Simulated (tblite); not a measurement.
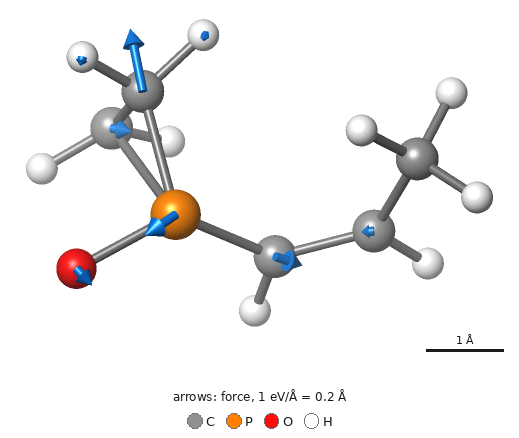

Starting geometry of C₅H₉OP with the computed forces as blue arrows. Style: ball-and-stick. Shown from a free direction.

These are results of GFN2-xTB geometry optimisation, gas phase (tblite 0.8.0), not measurements. 

Q: What follows when this structure is relaxed?

A: It isn't relaxed: the largest force vector, on a C atom, is 4.40 eV/Å. The final displacements have little in common with the starting forces (cosine between the two patterns 0.11). The O atom moves most after the best rigid fit: 1.29 Å. By element the largest moves are O 1.29 Å, H 1.01 Å, C 0.54 Å, P 0.50 Å. Near-neighbour distances that change, for instance: C–P 2.252 → 1.807 Å, C–C 1.460 → 1.564 Å, C–P 1.735 → 1.810 Å, C–P 1.757 → 1.810 Å. Among the angles between lasting bonds that change: O–P–C 89.2° → 122.4°, P–C–C 89.2° → 64.3°, C–P–C 88.7° → 111.0°. After 138 geometry steps the energy has fallen by 1.566 eV.
